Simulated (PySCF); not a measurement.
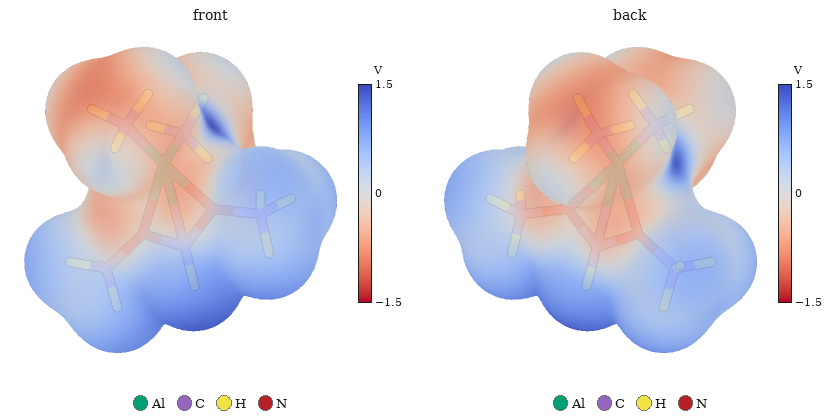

The picture shows: C$_{5}$H$_{13}$AlN$_{2}$. The electrostatic potential painted on the density surface at 0.002 e/bohr³, seen from the front and from behind; the colour scale runs from red (negative) to blue (positive).

Geometry: PBE0-D3(BJ)/def2-SVP.

Method: PBE0/pcSseg-1 Al:pcSseg-2, SCF density, gas phase, non-relativistic in PySCF.

```xyz
21

Al    0.7135   -0.0105    0.5183
C     0.5136   -0.0488    2.4723
H    -0.5402    0.0311    2.7863
H     1.0645    0.7756    2.9571
H     0.9121   -0.9847    2.9015
C     2.4863    0.0121   -0.3283
H     2.4326   -0.0842   -1.4254
H     3.1304   -0.8040    0.0421
H     3.0210    0.9532   -0.1103
N    -0.6164    1.1127   -0.4063
C    -1.0576    2.4338   -0.7303
C    -1.2055    0.0148   -0.8359
N    -0.6277   -1.0991   -0.4345
C    -1.0945   -2.4067   -0.7775
H    -1.3096    3.0083    0.1775
H    -1.9546    2.4164   -1.3737
H    -0.2755    2.9996   -1.2651
H    -2.1071    0.0277   -1.4790
H    -0.3271   -2.9763   -1.3292
H    -1.9969   -2.3624   -1.4119
H    -1.3481   -2.9925    0.1226
```

Question: Where is the surface potential most negative and most positive?

Answer: The most negative region (about −0.9 V) lies over C2 and C6, the most positive (about +1.3 V) over Al1 and H18.

Cost: the PBE0/pcSseg-1 Al:pcSseg-2 NMR shielding run behind this (21 atoms in its input) took 42 s of wall time on 2 threads of Intel Xeon Platinum 8259CL, with a peak memory of 1.9 GiB. The host was shared with other jobs.
